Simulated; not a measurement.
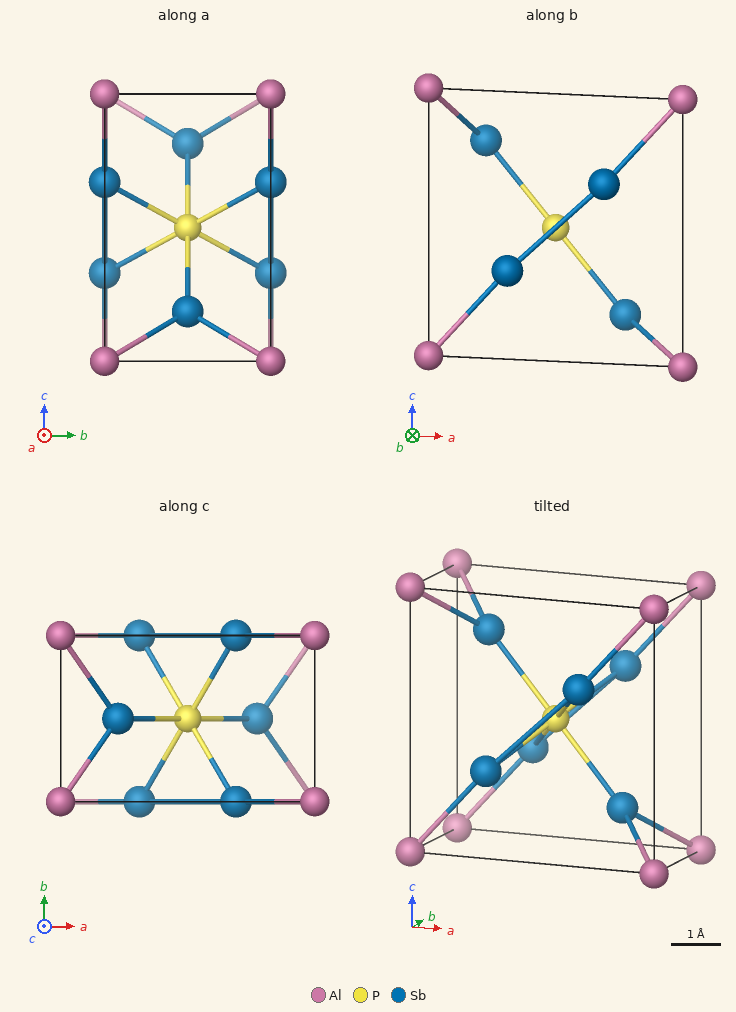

Drawn in the ball-and-stick manner and seen along the a axis, along the b axis, along the c axis and slightly off an axis. The conventional unit cell is outlined; an atom on or near a face, edge or corner is repeated at each equivalent position.

Lattice parameters: a = 5.2074 Å, b = 3.4001 Å, c = 5.4760 Å, α = 90.000°, β = 92.600°, γ = 90.000°.

### Reconstruct the structure as a CIF in P1 with every atom of the cell, with free fractional coordinates to two decimals.

```cif
data_structure
_symmetry_space_group_name_H-M 'P 1'
_symmetry_Int_Tables_number 1
_cell_length_a 5.2074
_cell_length_b 3.4001
_cell_length_c 5.4760
_cell_angle_alpha 90.000
_cell_angle_beta 92.600
_cell_angle_gamma 90.000
_cell_volume 96.86
loop_
_atom_site_label
_atom_site_type_symbol
_atom_site_fract_x
_atom_site_fract_y
_atom_site_fract_z
_atom_site_occupancy
Al1 Al 0.00 0.00 0.00 1
P1 P 0.50 0.50 0.50 1
Sb1 Sb 0.69 0.00 0.67 1
Sb2 Sb 0.31 0.00 0.33 1
Sb3 Sb 0.77 0.50 0.19 1
Sb4 Sb 0.23 0.50 0.81 1
```

Note that this is a generated cell, made by putting these elements into a known structure type (the compound may or may not exist in this form), and that it hasn't been relaxed. It went into a calculation with the program.

At this level of theory the cell isn't at rest (compressed, at 99 GPa and force components up to 7.5 eV/Å), so its distances can differ from those at equilibrium, the more so the softer the solid.

Time and hardware: the run behind this (6 atoms in its input) took 99 s on 2 threads (processor not recorded). The program was a development build.
